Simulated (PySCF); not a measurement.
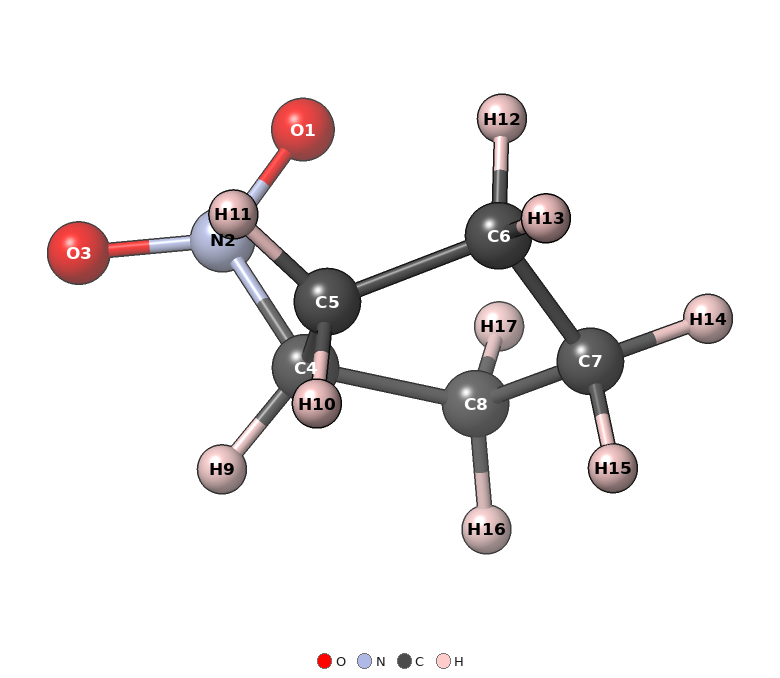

Distant atoms are faded towards the background colour. The geometry was computed by an optimisation with PBE0-D3(BJ)/def2-SVP. No frequency run is at hand to confirm it as a minimum.

### What is the conformation of the ring C4–C5–C6–C7–C8?

It is an envelope, with C6 as the flap. The Cremer–Pople amplitude Q is 0.41 Å.

### Give the torsion angles round the ring, beginning with the bond from its second to its third atom.

−40°, 40°, −26°, 1°, 24°.

Run time: the PBE0-D3(BJ)/def2-SVP geometry optimisation behind this (17 atoms in its input) took 62 s of wall time on one thread of Intel Xeon Platinum 8488C, with a peak memory of 0.73 GiB. The host was shared, so the time is rough.
